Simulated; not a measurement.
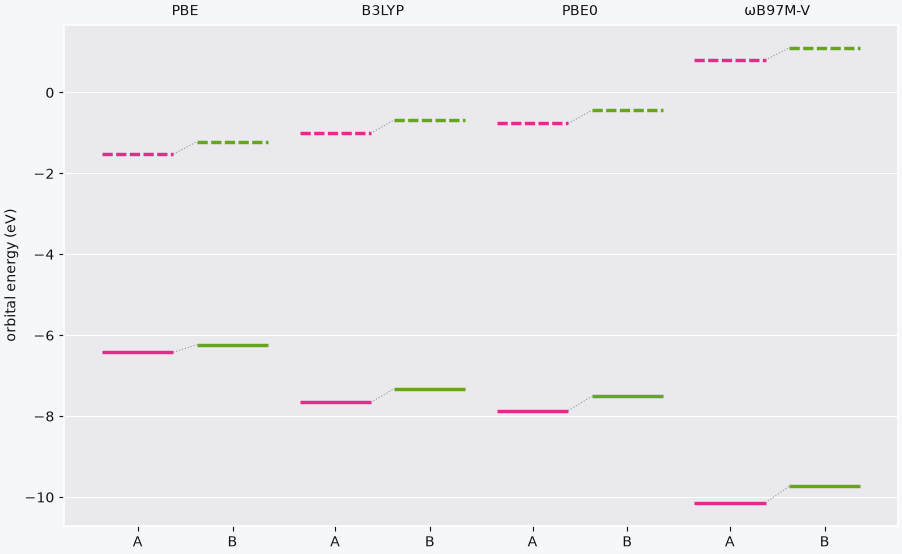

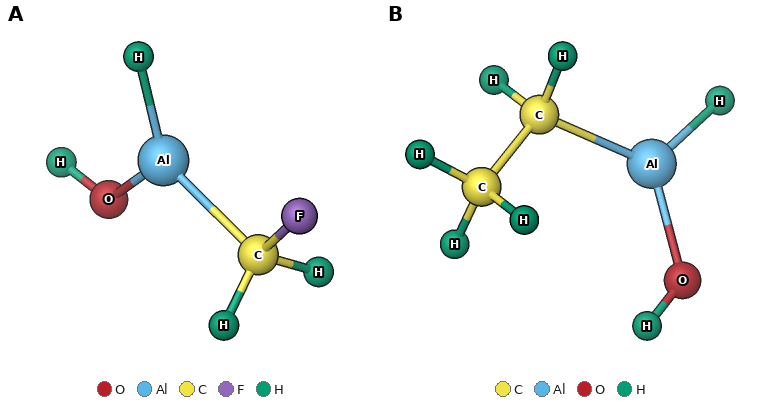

One change: A, CH₄AlFO (SMILES [OH][AlH][CH2]F), becomes B, C₂H₇AlO (SMILES C[CH2][AlH][OH]). F on C is replaced by CH₃. HOMO (solid) and LUMO (dashed) computed in def2-TZVPP at PBE0-D4/def2-TZVP geometries, both minima by their frequencies, gas phase. Empty levels above zero depend strongly on the basis.

What does the change do to HOMO and LUMO?

PBE: the HOMO rises by 0.19 eV, the LUMO rises by 0.32 eV, and the separation goes from 4.89 to 5.02 eV. B3LYP: the HOMO rises by 0.34 eV, the LUMO rises by 0.34 eV, and the separation goes from 6.65 to 6.65 eV. PBE0: the HOMO rises by 0.35 eV, the LUMO rises by 0.33 eV, and the separation goes from 7.10 to 7.07 eV. ωB97M-V: the HOMO rises by 0.41 eV, the LUMO rises by 0.30 eV, and the separation goes from 10.95 to 10.84 eV.

Do the functionals agree on the effect?

They agree on the direction for both levels; the HOMO shift lies between 0.19 and 0.41 eV and the LUMO shift between 0.30 and 0.34 eV, while the separations themselves differ by up to 6.1 eV between functionals.

Known limits of this run: one conformer of each flexible molecule.
